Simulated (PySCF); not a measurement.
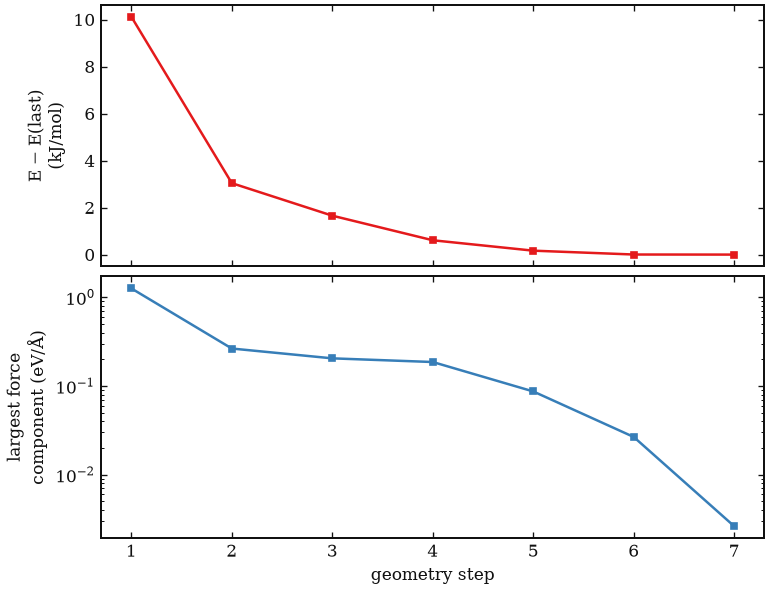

History of a geometry optimisation. The start has point group C2h, which is kept. A held symmetry can leave a saddle point.

System: Pd(OH)2 molecule, multiplicity 3.
Method: UKS-based PBE0, Pd def2-SVP with ECP28, O def2-SVP, H def2-SVP; non-relativistic Hamiltonian with scalar-relativistic core potentials; density fitting (PySCF).

Q: How did it end, and what did it gain?

A: The optimisation met its thresholds at geometry 7, counting the start as the first. The energy fell by about 10 kJ/mol from the first step to the last. The largest force component goes from about 1.3 eV/Å at the start to 2.6 × 10⁻³ eV/Å at the end.

Q: By which step was nine tenths of the energy gained?

A: By step 4 of 7.

The PySCF run behind this (5 atoms in its input) took 8 s of wall time on 4 threads (processor not recorded).
